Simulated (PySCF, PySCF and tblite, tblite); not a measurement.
**C₅H₉NO: a path driven as rotation about a bond, and NMR exchange**

Aim: the barrier and rate of rotation about a bond in C₅H₉NO (`C=CC(=O)N(C)C`), and what it does to NMR lines.

Programs: PySCF 2.14.0 with density-fitted response routines of our own, and tblite 0.8.0. All values are computed, except where a source is named. Atoms count from 0 throughout.

### 1 The molecule as given

16 atoms, charge 0, multiplicity 1; geometry from: force field or distance geometry start.

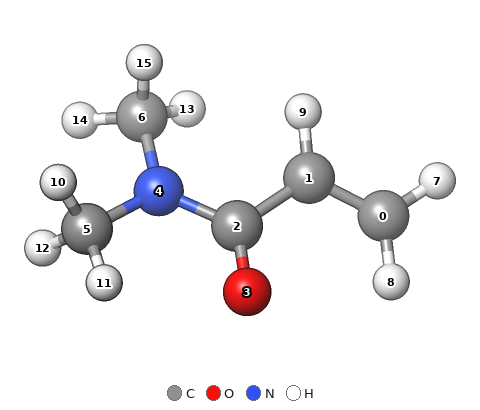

The starting geometry (carbon grey, oxygen red, nitrogen blue, hydrogen white), atoms numbered.

### 2 GFN2-xTB relaxation, start minimum

What the job is given:

```
{"job": {"xc": "GFN2-xTB", "basis": "xTB", "kind": "relax"}, "charge": 0, "multiplicity": 1}
C      2.855800     0.354800     0.327200
C      1.520800     0.553300     0.426400
C      0.587300    -0.575000     0.178600
O      0.977900    -1.725700     0.205900
N     -0.742400    -0.233000    -0.077400
C     -1.739800    -1.292500    -0.133000
C     -1.247300     1.126800    -0.246200
H      3.552300     1.163300     0.545600
H      3.262800    -0.607100     0.031800
H      1.134700     1.503000     0.764300
H     -2.491100    -1.100800     0.637800
H     -1.304900    -2.282900     0.046100
H     -2.215900    -1.284300    -1.105400
H     -0.484200     1.787200    -0.663500
H     -2.107500     1.127600    -0.921900
H     -1.566000     1.494200     0.749600
```

Run with:

```sh
> OMP_NUM_THREADS=1 python ens_run.py task.json out
```

One launch serves the whole session.

Log:

```text
step      E/eV     max force
  0    -605.52838    1.528
  1    -605.57677    1.077
  2    -605.60213    0.377
  3    -605.61561    0.320
  4    -605.62257    0.213
  5    -605.62731    0.198
  6    -605.63185    0.158
  7    -605.63423    0.164
  8    -605.63537    0.087
  9    -605.63602    0.068
 10    -605.63671    0.070
 11    -605.63725    0.066
 12    -605.63779    0.051
 13    -605.63817    0.048
 14    -605.63846    0.043
 15    -605.63871    0.036
 16    -605.63894    0.036
 17    -605.63913    0.035
 18    -605.63929    0.032
 19    -605.63948    0.032
 20    -605.63970    0.041
 21    -605.63996    0.046
 22    -605.64018    0.042
 23    -605.64036    0.031
 24    -605.64052    0.032
 25    -605.64066    0.025
 26    -605.64078    0.026
 27    -605.64087    0.020
 28    -605.64096    0.022
 29    -605.64105    0.025
 30    -605.64116    0.024
 31    -605.64128    0.035
 32    -605.64143    0.041
 33    -605.64162    0.042
 34    -605.64180    0.031
 35    -605.64192    0.028
 36    -605.64201    0.024
 37    -605.64211    0.035
 38    -605.64224    0.042
 39    -605.64237    0.031
 40    -605.64247    0.029
 41    -605.64256    0.034
 42    -605.64269    0.038
 43    -605.64287    0.040
 44    -605.64307    0.036
 45    -605.64324    0.032
 46    -605.64339    0.037
 47    -605.64357    0.044
 48    -605.64375    0.042
 49    -605.64386    0.023
 50    -605.64391    0.018
 51    -605.64395    0.014
 52    -605.64399    0.020
 53    -605.64404    0.018
 54    -605.64408    0.014
 55    -605.64411    0.014
 56    -605.64415    0.014
 57    -605.64420    0.019
 58    -605.64423    0.016
 59    -605.64425    0.010
 60    -605.64426    0.006
 61    -605.64426    0.008
 62    -605.64427    0.008
 63    -605.64428    0.009
 64    -605.64429    0.011
 65    -605.64431    0.013
 66    -605.64434    0.015
 67    -605.64437    0.016
 68    -605.64440    0.011
 69    -605.64442    0.010
 70    -605.64443    0.009
 71    -605.64444    0.009
 72    -605.64445    0.009
 73    -605.64445    0.007
 74    -605.64446    0.010
 75    -605.64448    0.011
 76    -605.64449    0.009
 77    -605.64450    0.008
 78    -605.64450    0.005
 79    -605.64450    0.005
 80    -605.64451    0.006
 81    -605.64451    0.005
 82    -605.64451    0.003
```

Hardware: 1 thread of Intel Xeon Platinum 8375C at 2.90GHz, shared host.

The energy fell by 0.116 eV, and the atoms moved 0.11 Å (root mean square).

### 3 Relaxed scan, rotation

What the job is given:

```
{"job": {"xc": "GFN2-xTB", "basis": "xTB", "coordinate": [["t", [0, 1, 2, 3], 0.25], ["t", [0, 1, 2, 4], 0.25], ["t", [9, 1, 2, 3], 0.25], ["t", [9, 1, 2, 4], 0.25]], "kind": "drive"}, "charge": 0, "multiplicity": 1}
C      2.795299     0.384236     0.289024
C      1.496542     0.542464     0.490118
C      0.551447    -0.581231     0.250841
O      0.908050    -1.745482     0.323132
N     -0.732109    -0.240905    -0.036144
C     -1.724376    -1.282232    -0.165033
C     -1.193794     1.113491    -0.225558
H      3.510902     1.165017     0.484457
H      3.175302    -0.552288    -0.084732
H      1.095888     1.466199     0.880064
H     -2.527330    -1.134236     0.560971
H     -1.234075    -2.235277     0.024353
H     -2.148355    -1.289103    -1.172069
H     -0.459823     1.703305    -0.773951
H     -2.113371     1.089358    -0.809083
H     -1.407796     1.605628     0.729376
```

Log:

```text
point  coordinate     E/eV
  0    -48.100     -605.63918
  1    -33.100     -605.62752
  2    -18.100     -605.62273
  3     -3.100     -605.61462
  4     12.100     -605.62451
  5     27.000     -605.62817
  6     41.900     -605.62489
  7     56.500     -605.58974
  8     71.400     -605.52778
  9     86.600     -605.45989
 10    102.600     -605.49707
 11    117.500     -605.56198
```

Hardware: 1 thread of Intel Xeon Platinum 8375C at 2.90GHz, shared host.

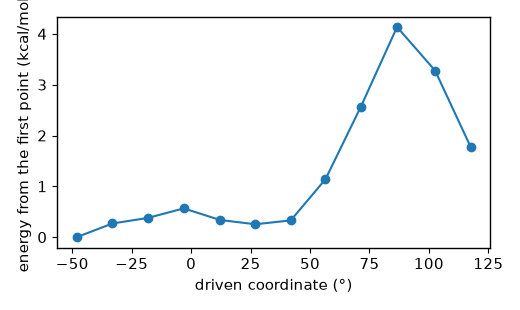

Energy along the scan.

### 4 Nudged elastic band, leg 1

Changed since step 3:

```diff
@@ -1,2 +1,2 @@
-{"job": {"xc": "GFN2-xTB", "basis": "xTB", "coordinate": [["t", [0, 1, 2, 3], 0.25], ["t", [0, 1, 2, 4], 0.25], ["t", [9, 1, 2, 3], 0.25], ["t", [9, 1, 2, 4], 0.25]], "kind": "drive"}, "charge": 0, "multiplicity": 1}
+{"job": {"xc": "GFN2-xTB", "basis": "xTB", "kind": "neb"}, "charge": 0, "multiplicity": 1}
 C      2.795299     0.384236     0.289024
```

Log:

```text
image   E - E0 / eV
  0       0.0000
  1       0.0072
  2       0.0226
  3       0.0229
  4       0.0336
  5       0.0195
  6       0.0131
```

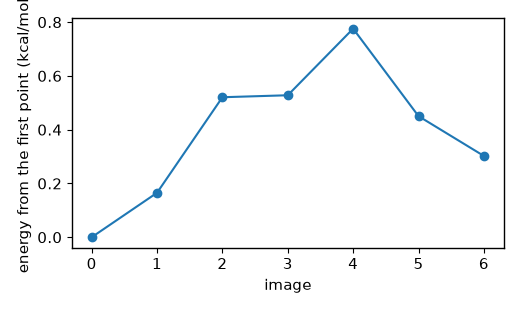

Energy along the band.

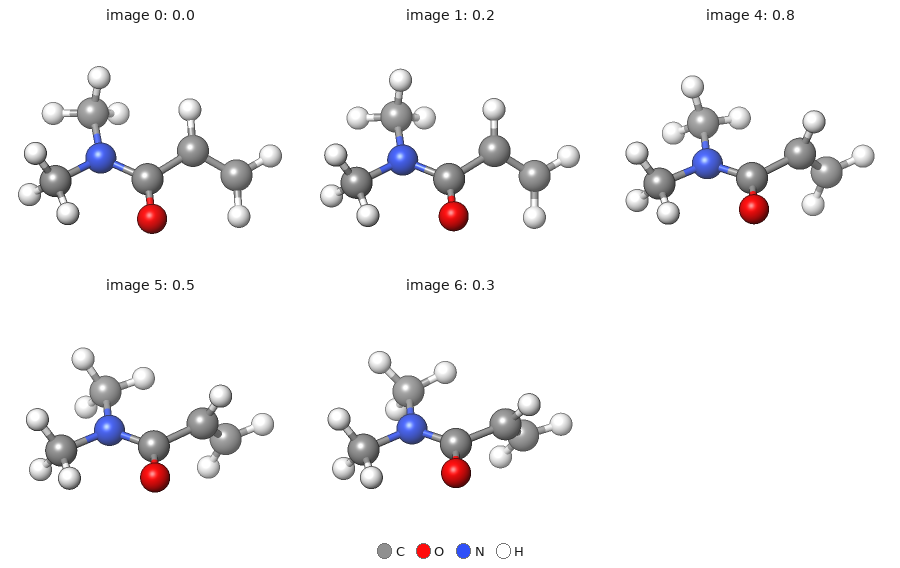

Images along the band, with energies in kcal/mol.

### 5 Saddle search, leg 1

What the job is given:

```
{"job": {"xc": "GFN2-xTB", "basis": "xTB", "kind": "saddle"}, "charge": 0, "multiplicity": 1}
C      2.468675     0.641247    -0.094337
C      1.524295     0.366950     0.786668
C      0.481933    -0.688302     0.583141
O      0.665230    -1.824307     0.979861
N     -0.647644    -0.310200    -0.059951
C     -1.721672    -1.260450    -0.227961
C     -0.954221     1.050476    -0.420727
H      3.264036     1.337150     0.117788
H      2.485023     0.176331    -1.066760
H      1.520960     0.818436     1.770848
H     -2.588683    -0.971812     0.370504
H     -1.363535    -2.234792     0.098359
H     -2.015474    -1.312395    -1.278741
H     -0.039940     1.627788    -0.534240
H     -1.498468     1.058368    -1.366563
H     -1.580514     1.525511     0.342109
```

Log:

```text
step      E/eV     max force
  0    -605.61087   0.0344
  1    -605.61688   0.1269
  2    -605.61305   0.0243
  3    -605.61695   0.0217
  4    -605.61928   0.1441
  5    -605.61769   0.0449
  6    -605.61883   0.0334
  7    -605.62019   0.0603
  8    -605.62151   0.0802
  9    -605.62273   0.0619
 10    -605.62362   0.0927
 11    -605.62430   0.0184
 12    -605.62448   0.0301
 13    -605.62440   0.0210
 14    -605.62443   0.0022
lowest wavenumbers (cm-1): -50.3 102.7 110.4 155.6 222.5 242.8
```

Hardware: 1 thread of Intel Xeon Platinum 8375C at 2.90GHz, shared host.

Point group C1; 1 imaginary mode, 50i cm⁻¹, carried by C0, H8, H9, O3. Steps downhill from it reached both ends.

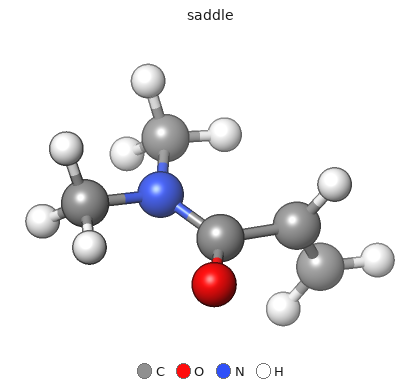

The saddle point.

### 6 Nudged elastic band, leg 2

What the job is given:

```
{"job": {"xc": "GFN2-xTB", "basis": "xTB", "kind": "neb"}, "charge": 0, "multiplicity": 1}
C      2.296445     0.724243    -0.149470
C      1.594578     0.267952     0.873569
C      0.464497    -0.698561     0.743790
O      0.566350    -1.816240     1.219323
N     -0.639615    -0.293368     0.073648
C     -1.718457    -1.229232    -0.140722
C     -0.876803     1.040439    -0.413029
H      3.176462     1.330713    -0.011651
H      2.026811     0.499954    -1.168867
H      1.903242     0.454551     1.893282
H     -2.625685    -0.893585     0.367601
H     -1.414387    -2.193320     0.261921
H     -1.925215    -1.326576    -1.208835
H     -0.111812     1.720774    -0.048215
H     -0.877832     1.058786    -1.507265
H     -1.853941     1.386470    -0.065039
```

Log:

```text
image   E - E0 / eV
  0       0.0000
  1       0.0201
  2       0.0896
  3       0.1703
  4       0.1489
  5       0.0469
  6      -0.0000
```

Hardware: 1 thread of Intel Xeon Platinum 8375C at 2.90GHz, shared host.

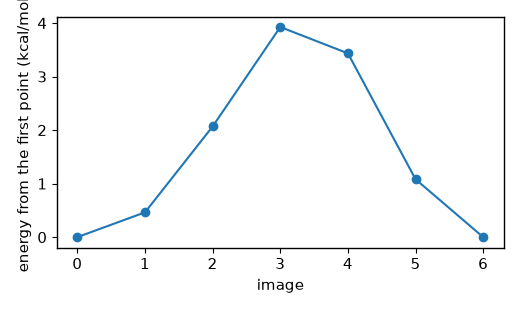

Energy along the band.

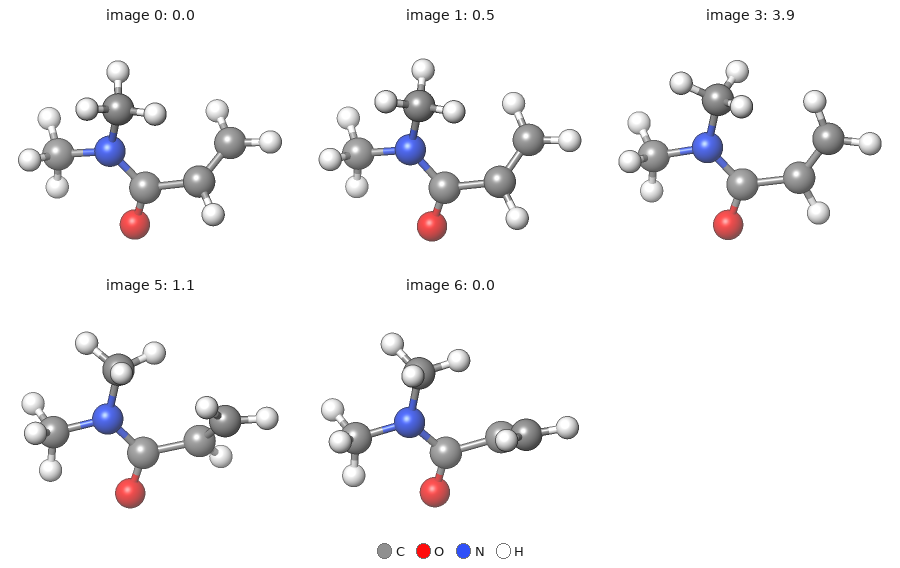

Images along the band, with energies in kcal/mol.

### 7 Saddle search, leg 2

What the job is given:

```
{"job": {"xc": "GFN2-xTB", "basis": "xTB", "kind": "saddle"}, "charge": 0, "multiplicity": 1}
C      2.181255     1.059758    -0.015615
C      1.743517     0.006057     0.658205
C      0.454989    -0.733809     0.694544
O      0.417187    -1.761582     1.360154
N     -0.643766    -0.318293     0.012279
C     -1.810770    -1.174390     0.021826
C     -0.781336     0.906050    -0.735826
H      3.199080     1.390509     0.122705
H      1.609798     1.637996    -0.715968
H      2.444075    -0.498640     1.314210
H     -2.633579    -0.702892     0.564632
H     -1.544914    -2.104805     0.519590
H     -2.127058    -1.383309    -1.001916
H     -0.444849     1.762914    -0.151534
H     -0.228167     0.864173    -1.678900
H     -1.835461     1.050263    -0.968386
```

Log:

```text
step      E/eV     max force
  0    -605.46114   0.0519
  1    -605.46063   0.0784
  2    -605.45611   0.1514
  3    -605.45983   0.0256
  4    -605.45767   0.0519
  5    -605.45927   0.0191
  6    -605.45824   0.0127
  7    -605.45698   0.0316
  8    -605.45764   0.0100
  9    -605.45704   0.0122
 10    -605.45670   0.0124
 11    -605.45661   0.0047
 12    -605.45661   0.0000
lowest wavenumbers (cm-1): -145.2 92.0 151.3 213.4 265.6 270.9
```

Point group Cs; 1 imaginary mode, 145i cm⁻¹, carried by H8, C1, H9, C0. Steps downhill from it reached both ends.

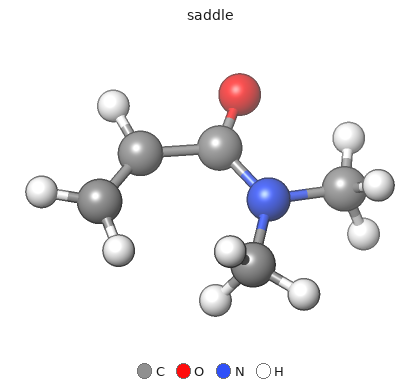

The saddle point.

### 8 Shieldings, start: PBE0/pcSseg-1 in tetrahydrofuran

What the job is given:

```
{"job": {"kind": "nmr", "xc": "PBE0", "basis": "pcSseg-1", "solvent": "tetrahydrofuran", "pop": false}, "charge": 0, "multiplicity": 1}
C      2.795299     0.384236     0.289024
C      1.496542     0.542464     0.490118
C      0.551447    -0.581231     0.250841
O      0.908050    -1.745482     0.323132
N     -0.732109    -0.240905    -0.036144
C     -1.724376    -1.282232    -0.165033
C     -1.193794     1.113491    -0.225558
H      3.510902     1.165017     0.484457
H      3.175302    -0.552288    -0.084732
H      1.095888     1.466199     0.880064
H     -2.527330    -1.134236     0.560971
H     -1.234075    -2.235277     0.024353
H     -2.148355    -1.289103    -1.172069
H     -0.459823     1.703305    -0.773951
H     -2.113371     1.089358    -0.809083
H     -1.407796     1.605628     0.729376
```

Log:

```text
coarse grid: 13160 points
cycle   1  E = -325.3146708799  dE =  1.000e+00  |g| = 8.257e-01  |ddm| = 3.470e+00
cycle   2  E = -324.9280696036  dE =  3.866e-01  |g| = 1.631e+00  |ddm| = 2.175e+00
cycle   3  E = -325.4408288595  dE = -5.128e-01  |g| = 1.676e-01  |ddm| = 1.638e+00
cycle   4  E = -325.4466736508  dE = -5.845e-03  |g| = 6.545e-02  |ddm| = 1.722e-01
cycle   5  E = -325.4474976951  dE = -8.240e-04  |g| = 2.243e-02  |ddm| = 5.129e-02
cycle   6  E = -325.4476048478  dE = -1.072e-04  |g| = 4.344e-03  |ddm| = 1.757e-02
cycle   7  E = -325.4476083367  dE = -3.489e-06  |g| = 1.298e-03  |ddm| = 3.227e-03
final grid: 126592 points
cycle   8  E = -325.4989550086  dE = -2.851e-05  |g| = 1.243e-02  |ddm| = 3.058e-02
cycle   9  E = -325.4988907095  dE =  6.430e-05  |g| = 2.220e-02  |ddm| = 2.615e-02
cycle  10  E = -325.4989865260  dE = -9.582e-05  |g| = 2.705e-03  |ddm| = 1.797e-02
cycle  11  E = -325.4989880285  dE = -1.503e-06  |g| = 2.331e-04  |ddm| = 1.805e-03
cycle  12  E = -325.4989880360  dE = -7.442e-09  |g| = 1.341e-04  |ddm| = 3.022e-04
cycle  13  E = -325.4989880397  dE = -3.692e-09  |g| = 3.032e-05  |ddm| = 1.299e-04
cycle  14  E = -325.4989880399  dE = -1.853e-10  |g| = 9.183e-06  |ddm| = 2.439e-05
converged SCF energy = -325.4989880399

GIAO shielding tensors (ppm)
atom      isotropic    diamagn.    paramagn.     s11        s22        s33       span
  0 C       49.785     252.567    -202.783    -71.821     46.600    174.574    246.396
  1 C       49.083     258.882    -209.799    -71.321     61.582    156.988    228.309
  2 C       16.647     247.193    -230.546    -61.341     20.320     90.962    152.302
  3 O      -22.198     403.945    -426.143   -281.796   -127.414    342.617    624.413
  4 N      144.414     333.489    -189.075     33.275    172.309    227.659    194.384
  5 C      151.866     245.631     -93.765    128.558    142.889    184.151     55.594
  6 C      149.616     247.303     -97.687    129.100    135.733    184.015     54.916
  7 H       25.456      28.186      -2.730     22.630     25.138     28.602      5.972
  8 H       25.014      30.726      -5.712     21.187     24.572     29.284      8.097
  9 H       24.805      32.940      -8.135     21.394     22.857     30.164      8.770
 10 H       29.106      29.123      -0.016     24.418     27.116     35.786     11.368
 11 H       27.073      30.659      -3.587     21.669     28.025     31.524      9.854
 12 H       29.218      29.531      -0.313     24.632     27.201     35.820     11.188
 13 H       28.365      31.216      -2.851     24.028     27.592     33.474      9.446
 14 H       28.795      30.118      -1.323     24.094     27.864     34.426     10.332
 15 H       28.333      30.229      -1.896     24.436     25.871     34.691     10.256
```

It took 22 s on 1 thread of Intel Xeon Platinum 8375C at 2.90GHz, shared host; peak memory 0.85 GiB.

This run: HOMO -6.90 eV, LUMO -0.90 eV; dipole 4.87 D.

### 9 Shieldings, saddle of leg 2: PBE0/pcSseg-1 in tetrahydrofuran

What the job is given:

```
{"job": {"kind": "nmr", "xc": "PBE0", "basis": "pcSseg-1", "solvent": "tetrahydrofuran", "pop": false}, "charge": 0, "multiplicity": 1}
C      2.160193     1.105955     0.042723
C      1.762286    -0.030053     0.596999
C      0.477882    -0.777882     0.626063
O      0.457453    -1.829843     1.253763
N     -0.638834    -0.334801    -0.007984
C     -1.837547    -1.140670     0.084313
C     -0.761716     0.877037    -0.779201
H      3.179669     1.431649     0.181217
H      1.554857     1.762536    -0.552026
H      2.490940    -0.589408     1.173636
H     -2.641311    -0.573412     0.558855
H     -1.610357    -2.017307     0.687610
H     -2.158942    -1.459135    -0.909817
H     -0.568550     1.759337    -0.164675
H     -0.084840     0.871611    -1.636647
H     -1.781185     0.944385    -1.154829
```

Log:

```text
coarse grid: 13160 points
cycle   1  E = -325.3073799561  dE =  1.003e+00  |g| = 8.291e-01  |ddm| = 3.504e+00
cycle   2  E = -324.9095090022  dE =  3.979e-01  |g| = 1.645e+00  |ddm| = 2.194e+00
cycle   3  E = -325.4339331241  dE = -5.244e-01  |g| = 1.736e-01  |ddm| = 1.677e+00
cycle   4  E = -325.4401292774  dE = -6.196e-03  |g| = 7.095e-02  |ddm| = 1.813e-01
cycle   5  E = -325.4410986335  dE = -9.694e-04  |g| = 2.440e-02  |ddm| = 5.423e-02
cycle   6  E = -325.4412300263  dE = -1.314e-04  |g| = 4.771e-03  |ddm| = 1.939e-02
cycle   7  E = -325.4412343396  dE = -4.313e-06  |g| = 1.684e-03  |ddm| = 3.671e-03
final grid: 126592 points
cycle   8  E = -325.4917344114  dE = -2.250e-05  |g| = 1.248e-02  |ddm| = 2.758e-02
cycle   9  E = -325.4916636376  dE =  7.077e-05  |g| = 2.290e-02  |ddm| = 2.631e-02
cycle  10  E = -325.4917660320  dE = -1.024e-04  |g| = 2.614e-03  |ddm| = 1.839e-02
cycle  11  E = -325.4917674281  dE = -1.396e-06  |g| = 2.419e-04  |ddm| = 1.743e-03
cycle  12  E = -325.4917674368  dE = -8.706e-09  |g| = 1.254e-04  |ddm| = 2.570e-04
cycle  13  E = -325.4917674399  dE = -3.146e-09  |g| = 3.554e-05  |ddm| = 1.063e-04
cycle  14  E = -325.4917674402  dE = -2.617e-10  |g| = 1.042e-05  |ddm| = 3.114e-05
converged SCF energy = -325.4917674402

GIAO shielding tensors (ppm)
atom      isotropic    diamagn.    paramagn.     s11        s22        s33       span
  0 C       51.278     257.283    -206.006    -56.314     42.447    167.700    224.014
  1 C       43.441     251.671    -208.230    -57.864     60.124    128.062    185.927
  2 C       18.809     247.623    -228.814    -59.324     19.794     95.958    155.283
  3 O      -67.810     404.011    -471.821   -339.465   -157.317    293.354    632.820
  4 N      142.527     333.524    -190.997     34.326    170.008    223.248    188.922
  5 C      149.245     245.615     -96.370    129.868    134.213    183.654     53.787
  6 C      148.192     248.617    -100.425    131.303    133.731    179.540     48.237
  7 H       25.412      27.516      -2.103     24.172     24.350     27.715      3.543
  8 H       25.430      33.204      -7.774     23.399     23.511     29.380      5.981
  9 H       25.116      29.657      -4.541     22.095     24.038     29.216      7.121
 10 H       29.103      29.472      -0.370     24.505     27.214     35.589     11.084
 11 H       26.973      30.676      -3.702     21.592     27.949     31.380      9.788
 12 H       29.103      29.473      -0.370     24.506     27.214     35.589     11.084
 13 H       28.089      31.866      -3.777     24.416     26.297     33.555      9.139
 14 H       28.089      31.867      -3.778     24.416     26.297     33.555      9.139
 15 H       28.541      30.835      -2.295     23.576     28.264     33.783     10.207
```

Run time: 24 s. Hardware: 1 thread of Intel Xeon Platinum 8375C at 2.90GHz, shared host; peak memory 0.86 GiB.

This run: HOMO -6.90 eV, LUMO -1.01 eV; dipole 5.36 D.

[end of part 1 of 3]
